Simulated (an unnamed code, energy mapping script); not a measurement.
## MnBr2 monolayer: energy mapping under PBEsol+U (1.32 eV)

How strongly do the moments of MnBr2 monolayer couple under PBEsol+U (1.32 eV)? The plan is to run several orders and fit a Heisenberg model.

Calculated with the unnamed code; PBEsol with U = 1.32 eV on Mn d, ortho-atomic projectors; plane waves, U on orthogonalised atomic orbitals unless named otherwise, collinear spin, no spin–orbit coupling.

## 1. The structure

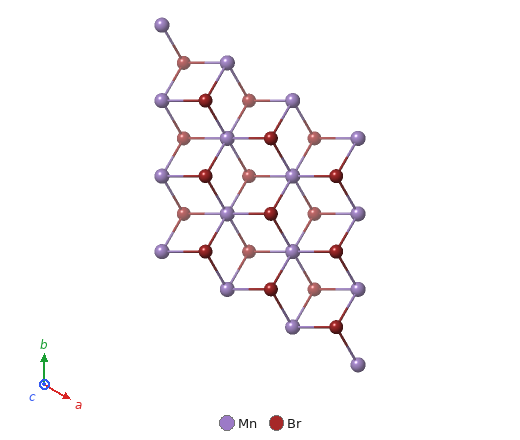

The starting structure, seen from above (manganese light purple, bromine red). 3×3×1 cells are drawn. Some periodic images of atoms are drawn too.

The cell holds 3 atoms: 1 Mn and 2 Br. Its edges and angles: a = 3.820 Å, b = 3.820 Å, c = 18.095 Å, α = 90.0°, β = 90.0°, γ = 120.0°. It derives from MnBr2. one layer cut from the bulk crystal, unrelaxed, 15 A of vacuum. Vacuum lies along c.

The U corrects the self-interaction that lets semilocal functionals spread d and f electrons too far. Its value here is typed, not computed.

## 2. Which atoms carry moments

One run in the crystal's own cell, under PBEsol with U = 3.2 eV on Mn d, ortho-atomic projectors, shows which elements keep a moment. Transition or f elements with 0.3 μB or more enter the spin model; moments induced on other atoms do not.

Contents of input.yaml:

```yaml
crystal:
  lattice:
    - [3.819999975, 0.0, 0.0]
    - [-1.909999988, 3.308217021, 0.0]
    - [0.0, 0.0, 18.095]
  atoms:
    - { symbol: Mn, position: [0.0, 0.0, 0.5], spin: 4.5 }
    - { symbol: Br, position: [0.666666667, 0.333333333, 0.585521] }
    - { symbol: Br, position: [0.333333333, 0.666666667, 0.414479] }
magnetization:
  spin_polarized: true
kpoints:
  mp_grid: { grid: [8, 8, 1] }
hamiltonian:
  xc: pbesol
  hubbard:
    sites: [{ species: Mn, l: d, u_eff: 3.2 }]
    projectors: ortho-atomic
scf:
  occupations: { method: fermi_dirac, width: 0.05 }
output:
  eigenvalues: true
```

On the command line:

```
$ dft run input.yaml --threads 4 --pin off --max-ram 8192MiB --backend cpu --events-out ev --progress --plain --runs-dir out
```

Numbers of over 12 decimals in the logs are rounded to 6 here.

The log of the run:

```text
Engine: dft, aarch64-unknown-linux-gnu
Pseudopotentials: kind: paw
Pseudopotential: Mn, paw, valence charge 15, recommended cutoff 420 eV (normal), Mn.paw
Pseudopotential: Br, paw, valence charge 7, recommended cutoff 420 eV (normal), Br.paw
Functional definition: PBEsol
  exchange = pbesol_x
  correlation = pbesol_c
Crystal: 3 atoms, lattice volume = 228.674 Å³
Basis set: ecut = 420 eV, 4429 PW (Γ)
Bands: 21, of which v1, the nominal top of the filled ones, is band 15 counted from 1 (14 counted from 0)
Symmetry: 12 space group operations
Space group: P-3m1 (ITA 164), of the structure as read, at distance tolerance 6.1e-5 Å
Magnetic group: BNS 164.85 (UNI 1315), of the structure as read, at distance tolerance 6.1e-5 Å
k-points: 10 of 64
Non-local potential: Mn, projectors of the file, l = 0: 3, l = 1: 2, l = 2: 3, l = 3: 1
Non-local potential: Br, projectors of the file, l = 0: 2, l = 1: 2, l = 2: 2
PAW form: soft (Blöchl's): semilocal exchange-correlation on the pseudo side does not see the compensation charge
PAW frozen core: Mn, regenerated for the run's functional, and the local potential with it (the file was generated under x = pbe(κ = 0.804, μ = 0.219515), c = pbe(β = 0.066725))
PAW frozen core: Br, regenerated for the run's functional, and the local potential with it (the file was generated under x = pbe(κ = 0.804, μ = 0.219515), c = pbe(β = 0.066725))
PAW one-centre angular grid: Mn, 590 points (default); XC on 64 Gauss nodes
PAW one-centre angular grid: Br, 110 points (default); XC on 64 Gauss nodes
Initial density: superposition of atomic densities (neutral atoms: chi_scale 0, normalization atom)
Starting moments: Σ|m| = 4.5 μB on 1 of 3 sites
Initial wavefunctions: pseudopotential atomic-orbital guess
Functional: x = pbesol(κ = 0.804, μ = 0.123457), c = pbesol(β = 0.046)
iter 1 solved again at ethr=1.53e-3 eV; its pass at ethr=3.10e-3 eV (dr2=4.45e-1 eV) is discarded
SCF iter   1: F=—  HF=-9342.867730 eV  |F-HF|=—  |Δ(HF+E_count)|=         —  Δρ=1.50e-2 (↑1.50e-2 ↓1.06e-2)  dr2=4.25e-1  dr2_m=2.35e-1  M=5.000 μB ∫|m|=5.001 μB  β_m=1.00  ethr=1.53e-3  ⟨swp⟩=1.0  Hψ=3275  notcnv=0
preconditioner: auto → Resta (q_TF=auto, 1.934 Å⁻¹)  ε∞=2.2  [insulator: Δε(μ)=2.683 eV  Ē_g=10.351 eV  σ=0.050 eV  W_gap=1.00  n_scr=28 (ndim 8)  ℏωp=11.3 eV  f_vac=0.632  D(μ)=0.00/eV (n_scr^D=0)  ε∞_Penn≈2.2  vacuum switching on, ρ_ref=7.8e-3 e/Å³]
spin=Collinear: Resta preconditioning applied to the charge; magnetization (m = ρ↑ − ρ↓) channel mixes plain (no charge-response kernel on spin).
SCF iter   2: F=—  HF=-9342.966450 eV  |F-HF|=—  |Δ(HF+E_count)|=   9.87e-2  Δρ=4.58e-3 (↑4.06e-3 ↓4.58e-3)  dr2=1.57e-1  dr2_m=9.60e-4  M=5.000 μB ∫|m|=5.001 μB  β_m=1.00  ethr=1.47e-3  ⟨swp⟩=2.2  Hψ=723  notcnv=0
[...]
SCF iter   9: F=—  HF=-9343.226573 eV  |F-HF|=—  |Δ(HF+E_count)|=   3.50e-3  Δρ=3.33e-5 (↑3.33e-5 ↓9.95e-6)  dr2=1.03e-6  dr2_m=8.92e-7  M=5.000 μB ∫|m|=5.001 μB  β_m=0.68  ethr=1.83e-8  ⟨swp⟩=2.8  Hψ=723  notcnv=0
SCF iter  10: F=—  HF=-9343.226574 eV  |F-HF|=—  |Δ(HF+E_count)|=   1.18e-7  Δρ=1.27e-5 (↑9.11e-6 ↓1.27e-5)  dr2=9.56e-7  dr2_m=4.22e-8  M=5.000 μB ∫|m|=5.001 μB  β_m=0.60  ethr=3.54e-9  ⟨swp⟩=2.1  Hψ=724  notcnv=0
iter 11 met the thresholds in force, and the SCF goes on: an eigenvalue changes by 1.19 meV, over its tolerance of 0.50 meV (output.eigenvalues, Limitations)
SCF iter  11: F=-9343.226573 eV  HF=-9343.226573 eV  |F-HF|=1.23e-8  |Δ(HF+E_count)|=   2.33e-7  Δρ=7.13e-6 (↑7.13e-6 ↓3.27e-6)  dr2=3.95e-8  dr2_m=5.22e-8  M=5.000 μB ∫|m|=5.001 μB  β_m=0.72  ethr=3.45e-10  ⟨swp⟩=3.0  Hψ=1613  notcnv=0
SCF iter  12: F=-9343.226573 eV  HF=-9343.226573 eV  |F-HF|=8.64e-10  |Δ(HF+E_count)|=   1.52e-8  Δρ=1.88e-6 (↑1.88e-6 ↓6.97e-7)  dr2=2.64e-9  dr2_m=3.07e-9  M=5.000 μB ∫|m|=5.001 μB  ethr=1.36e-10  ⟨swp⟩=1.0  Hψ=1140  notcnv=0
SCF 1 converged in 12 iterations: F = -9343.226573 eV  dr2 = 2.64e-9
[...]
SCF converged after 12 iterations
an eigenvalue changed by more than its tolerance at an iteration that met the thresholds in force, so the SCF went on 1 time: the last check found none over its tolerance
Magnetization: 5.0000 μB (17.0000 up, 12.0000 down)
Absolute magnetization: 5.0001 μB (∫|ρ↑−ρ↓|, with the PAW one-centre terms)
Spin contamination: 0.0089 ħ² per cell (⟨S²⟩ above its minimum at these occupations)
Per-site moments (μB) at R_I (Å): [(4.527858, 1.111372), (0.063221, 1.111372), (0.063221, 1.111372)]
Free energy (F): -9343.226573 eV
Harris-Foulkes:  -9343.226573 eV  (|F-HF|=8.64e-10)
Internal energy: -9343.226573 eV  (E = F + TS)
E sigma→0 (E₀):  -9343.226573 eV
Fermi energy:    -1.188576 eV
--- Per-component energies (eV) ---
  E_band       = -619.984123
  E_kinetic    = 563.408172
  E_local      = -13828.782313  (includes V_loc(G=0)·N_el)
  E_nonlocal   = 396.700028
  E_hartree    = 6467.785635
  E_xc         = -631.716788
  E_vxc        = -347.135485  (∫ρ·V_xc dr)
  E_hubbard    = 0.450786  (on-site DFT+U / exact-exchange correction)
  E_vhub       = -7.560403  (the Hubbard potential's part of the band-sum identity)
  E_paw        = -5683.748474  (= ΣΔE_a)
  E_vpaw       = -332.186481  (= ΣTr[D̂ρ^β])
  E_aug_tail   = -0.000010  (compensation charges beyond the density's cutoff)
  E_ewald      = 3372.322200
  E_core_change = 0.354191  (= ΣΔE_core)
  E_smearing   = -0.000000  (= −TS)
  E_closure    = 0.000000  (closes the sum)
  Σ components = -9343.226573   (vs F -9343.226573, Δ=0.00e0)
--- Band table (eV; the first three rows and the last of 20) ---
  k-point 0 ↑: bands = [... 11 lower, -5.5514, -4.2222, -3.6022, -3.6022, -2.6926, -2.6926, 0.9333, 2.2647, ... 2 higher]
  k-point 1 ↑: bands = [... 11 lower, -5.6756, -4.1221, -4.0098, -3.7131, -3.1785, -2.7591, 1.4820, 2.9265, ... 2 higher]
  k-point 2 ↑: bands = [... 11 lower, -5.9321, -4.7427, -4.3158, -4.0490, -3.4930, -2.8471, 2.1911, 3.0958, ... 2 higher]
  k-point 9 ↓: bands = [... 11 lower, -4.4255, 0.9022, 1.1552, 1.1625, 1.3949, 1.5040, 3.5351, 4.7040, ... 2 higher]
Occupation matrices written to <dir>
```

The job ended after 3 s (4 threads of Arm Neoverse V1, shared host; peak memory 0.54 GiB).

Reading the cycles: dr2 is the Hartree energy of the density residual (eV), the measure of convergence; HF is the Harris–Foulkes estimate of the energy, which meets the free energy F at convergence.

Spin moment in the sphere by atom:

```csv
atom,spin moment in the sphere (μB)
Mn1,4.53
Br2,0.06
Br3,0.06
```

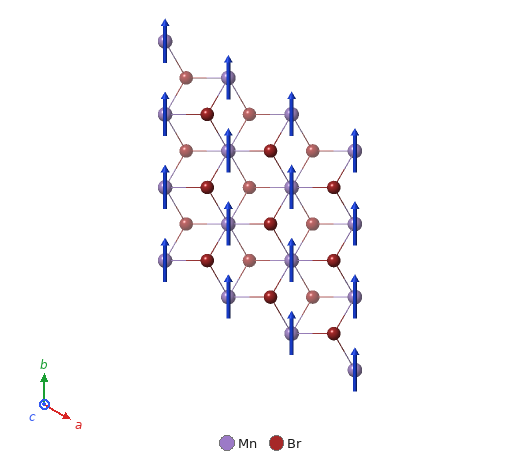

Spin moment in the sphere as arrows, the longest 4.53 μB. Up and down stand for the sign. Arrows give size and sign along the axis of quantisation, drawn up and down the page. 3×3×1 cells are drawn. Some periodic images of atoms are drawn too.

The run ends ferromagnetic; Mn carries the moments.

## 3. Seed run in the crystal's own cell

A corrected shell can settle in several orbital fillings. One parallel run, with an occupation width a fifth wider than the orders use, therefore is to supply the occupation matrices. All orders start from them.

input.yaml, the sections that differ from step 2:

```yaml
kpoints:
  mp_grid: { grid: [7, 7, 1] }
hamiltonian:
  xc: pbesol
  hubbard:
    sites: [{ species: Mn, l: d, u_eff: 1.32 }]
    projectors: ortho-atomic
scf:
  occupations: { method: fermi_dirac, width: 0.06 }
# crystal, magnetization, output: as in step 2
```

The log of the run:

```text
[...]
Crystal: 3 atoms, lattice volume = 228.674 Å³
Basis set: ecut = 420 eV, 4429 PW (Γ)
Bands: 21, of which v1, the nominal top of the filled ones, is band 15 counted from 1 (14 counted from 0)
Symmetry: 12 space group operations
[...]
k-points: 8 of 49
[...]
Starting moments: Σ|m| = 4.5 μB on 1 of 3 sites
[...]
SCF iter  12: F=-9343.515507 eV  HF=-9343.515507 eV  |F-HF|=2.18e-11  |Δ(HF+E_count)|=   3.17e-8  Δρ=9.73e-7 (↑9.73e-7 ↓4.76e-7)  dr2=1.09e-9  dr2_m=9.45e-10  M=5.000 μB ∫|m|=5.001 μB  ethr=5.23e-11  ⟨swp⟩=1.0  Hψ=968  notcnv=0
SCF 1 converged in 12 iterations: F = -9343.515507 eV  dr2 = 1.09e-9
[...]
SCF converged after 12 iterations
[...]
Magnetization: 5.0000 μB (17.0000 up, 12.0000 down)
Absolute magnetization: 5.0001 μB (∫|ρ↑−ρ↓|, with the PAW one-centre terms)
[...]
Per-site moments (μB) at R_I (Å): [(4.466355, 1.111372), (0.088524, 1.111372), (0.088524, 1.111372)]
Free energy (F): -9343.515507 eV
[...]
Internal energy: -9343.515507 eV  (E = F + TS)
E sigma→0 (E₀):  -9343.515507 eV
Fermi energy:    -1.375597 eV
[...]
--- Band table (eV; the first three rows and the last of 16) ---
  k-point 0 ↑: bands = [... 11 lower, -4.7901, -4.2384, -3.6132, -3.6132, -2.4335, -2.4335, 0.9710, 2.3061, ... 2 higher]
  k-point 1 ↑: bands = [... 11 lower, -4.9926, -4.1035, -3.9500, -3.7020, -2.9647, -2.5198, 1.6492, 3.0952, ... 2 higher]
  k-point 2 ↑: bands = [... 11 lower, -5.1328, -4.6002, -4.2497, -4.0504, -3.0976, -2.6007, 2.2265, 3.0875, ... 2 higher]
  k-point 7 ↓: bands = [... 11 lower, -4.4278, 0.2994, 0.4018, 0.5419, 0.8640, 1.0317, 3.6416, 4.8497, ... 2 higher]
Occupation matrices written to <dir>
```

Elapsed: 2.2 s, on 4 threads; peak memory 0.51 GiB.

This step gave:

```
final state                       : ferromagnetic
electrons in the corrected shells : 5.348 e
largest moment                    : 4.466 μB
```

## 4. Parallel start in cell A (6 atoms)

The parallel order is the zero of energy for this cell and mesh.

Contents of input.yaml:

```yaml
crystal:
  lattice:
    - [3.819999975, 0.0, 0.0]
    - [-3.819999976, 6.616434042, 0.0]
    - [0.0, 0.0, 18.095]
  atoms:
    - { symbol: Mn, position: [0.0, 0.0, 0.5], spin: 4.5 }
    - { symbol: Mn, position: [0.0, 0.5, 0.5], spin: 4.5 }
    - { symbol: Br, position: [0.666666667, 0.166666666, 0.585521] }
    - { symbol: Br, position: [0.666666667, 0.666666667, 0.585521] }
    - { symbol: Br, position: [0.333333333, 0.333333334, 0.414479] }
    - { symbol: Br, position: [0.333333333, 0.833333333, 0.414479] }
magnetization:
  spin_polarized: true
kpoints:
  mp_grid: { grid: [8, 4, 1] }
hamiltonian:
  xc: pbesol
  hubbard:
    sites:
      - { species: Mn, l: d, u_eff: 1.32 }
      - { site: 0, l: d, u_eff: 1.32, starting_ns: [{ spin: up, occupation_matrix: mn1_major }, { spin: down, occupation_matrix: mn1_minor }] }
      - { site: 1, l: d, u_eff: 1.32, starting_ns: [{ spin: up, occupation_matrix: mn1_major }, { spin: down, occupation_matrix: mn1_minor }] }
    projectors: ortho-atomic
    occupation_matrices:
      mn1_major:
        matrix:
          - [0.998, 0.0, 0.0, 0.0, 0.0]
          - [0.0, 0.997, 0.0, 0.0, 0.001]
          - [0.0, 0.0, 0.997, 0.001, 0.0]
          - [0.0, 0.0, 0.001, 0.997, 0.0]
          - [0.0, 0.001, 0.0, 0.0, 0.997]
      mn1_minor:
        matrix:
          - [0.028, 0.0, 0.0, 0.0, 0.0]
          - [0.0, 0.1, 0.0, 0.0, -0.051]
          - [0.0, 0.0, 0.1, -0.051, 0.0]
          - [0.0, 0.0, -0.051, 0.067, 0.0]
          - [0.0, -0.051, 0.0, 0.0, 0.067]
scf:
  occupations: { method: fermi_dirac, width: 0.05 }
output:
  eigenvalues: true
  write_density: true
  write_potential: true
  elf: true
  volumetric_format: npy
```

The log of the run:

```text
[...]
Crystal: 6 atoms, lattice volume = 457.347 Å³
Basis set: ecut = 420 eV, 8903 PW (Γ)
Bands: 41, of which v1, the nominal top of the filled ones, is band 29 counted from 1 (28 counted from 0)
Symmetry: 8 space group operations
[...]
k-points: 13 of 32
[...]
Starting moments: Σ|m| = 9 μB on 2 of 6 sites
[...]
SCF iter  13: F=-18687.031270 eV  HF=-18687.031270 eV  |F-HF|=8.73e-11  |Δ(HF+E_count)|=  1.06e-10  Δρ=9.61e-8 (↑8.17e-8 ↓9.61e-8)  dr2=1.86e-10  dr2_m=5.56e-12  M=10.000 μB ∫|m|=10.002 μB  ethr=1.44e-11  ⟨swp⟩=1.0  Hψ=2603  notcnv=0
SCF 1 converged in 13 iterations: F = -18687.031270 eV  dr2 = 1.86e-10
[...]
WARN: The output density's exchange-correlation potential varies sharply where the density is thin. Do not read a vacuum level from v_tot or v_xc, or from such a field of the output density. On a cell that repeats whose density bears no net charge and no dipole along the vacuum's axis use v_es (v_loc + v_h of the components); under efield.dipole_correction with no amplitude use v_es + v_field, which holds any externa [...]
SCF converged after 13 iterations
[...]
Magnetization: 10.0000 μB (34.0000 up, 24.0000 down)
Absolute magnetization: 10.0002 μB (∫|ρ↑−ρ↓|, with the PAW one-centre terms)
[...]
Per-site moments (μB) at R_I (Å): [(4.466336, 1.111372), (4.466336, 1.111372), (0.088523, 1.111372), (0.088523, 1.111372), (0.088523, 1.111372), (0.088523, 1.111372)]
Free energy (F): -18687.031270 eV
[...]
Internal energy: -18687.031270 eV  (E = F + TS)
E sigma→0 (E₀):  -18687.031270 eV
Fermi energy:    -1.376831 eV
[...]
--- Specified on-site occupations, and those of the state reported ---
  electrons in the specified blocks: 10.6960 specified, 10.6951 found
  site 1 (l=d) ↑: largest change of an orbital's occupation 0.0005; electrons 4.9860 specified, 4.9866 found; spectral distance 0.0006
[...]
site 1 (l=d) ↓: largest change of an orbital's occupation 0.0005; electrons 0.3620 specified, 0.3609 found; spectral distance 0.0008
[...]
--- Band table (eV; the first three rows and the last of 26) ---
  k-point 0 ↑: bands = [... 25 lower, -4.7863, -4.6643, -4.2385, -3.6133, -3.6133, -2.7578, -2.6044, -2.4336, ... 8 higher]
  k-point 1 ↑: bands = [... 25 lower, -4.4540, -4.3577, -4.1209, -3.8934, -3.6786, -2.8937, -2.8730, -2.6072, ... 8 higher]
  k-point 2 ↑: bands = [... 25 lower, -4.3941, -4.1832, -4.1832, -3.9396, -3.9396, -3.1623, -3.1623, -2.5904, ... 8 higher]
  k-point 12 ↓: bands = [... 25 lower, 0.2500, 0.3339, 0.3339, 0.5534, 0.5534, 0.8404, 0.8404, 1.0593, ... 8 higher]
Occupation matrices written to <dir>
```

The job ended after 16 s (4 threads; peak memory 1.2 GiB; 62 s of CPU time).

Spin moment in the sphere by atom:

```csv
atom,spin moment in the sphere (μB)
Mn1,4.47
Mn2,4.47
Br3,0.09
Br4,0.09
Br5,0.09
Br6,0.09
```

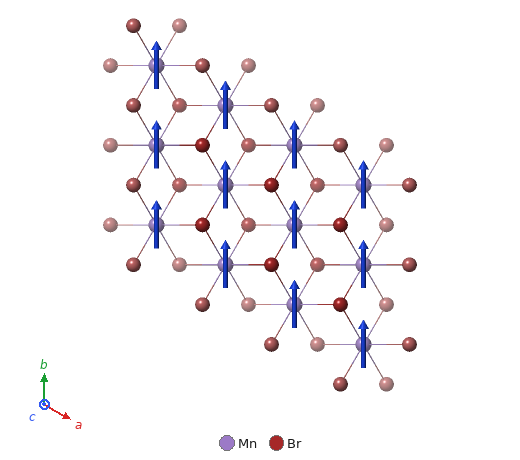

Spin moment in the sphere as arrows, the longest 4.47 μB. Up and down stand for the sign. Arrows give size and sign along the axis of quantisation, drawn up and down the page. 3×1×1 cells are drawn. Some periodic images of atoms are drawn too.

The run ends ferromagnetic.

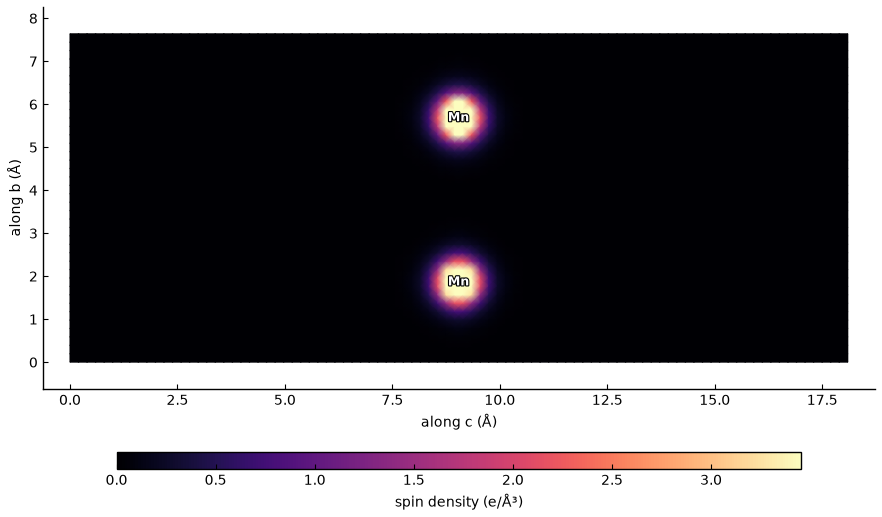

Spin density in the cb plane at fractional x = 0.000, with atoms of Mn within 0.2 Å of it. The map starts off the cell's origin, so that atoms lie inside it.

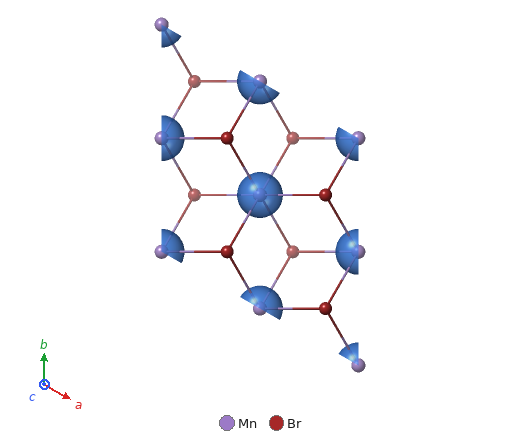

Surface of spin density = 0.5 e/Å³, which holds about 70 % of the integral of its size. 2×1×1 cells are drawn.

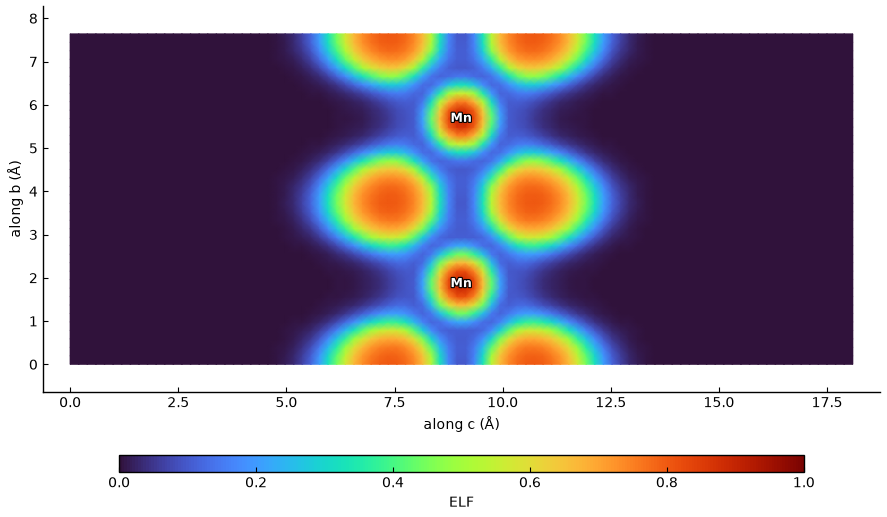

ELF in the cb plane at fractional x = 0.000, with atoms of Mn within 0.2 Å of it. It is the smooth field of the valence electrons, not physical close to the nuclei. The map starts off the cell's origin, so that atoms lie inside it.

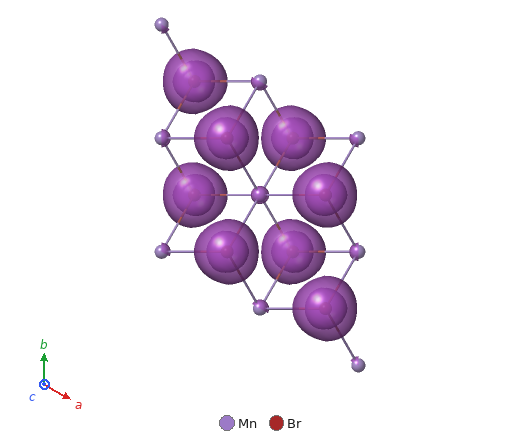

Surface of ELF = 0.82. 2×1×1 cells are drawn.

(Continued in part 2 of 3.)

[Logs and program files are shortened in this print: banners, set-up blocks, solver, clock and traceback lines can be left out without a mark of their own.]

[Logs are printed without paths, hosts, clocks, repeated set-up lines and the standing remarks that a program may print on its own settings, such as how far it seeks lower states.]

[Hosts, paths, dates, database ids (printed as entryN), source tags and the programs' standing remarks are cut or masked in the printed files.]

[Where a cell is said to come from a database of computed structures, the database is the Materials Project.]
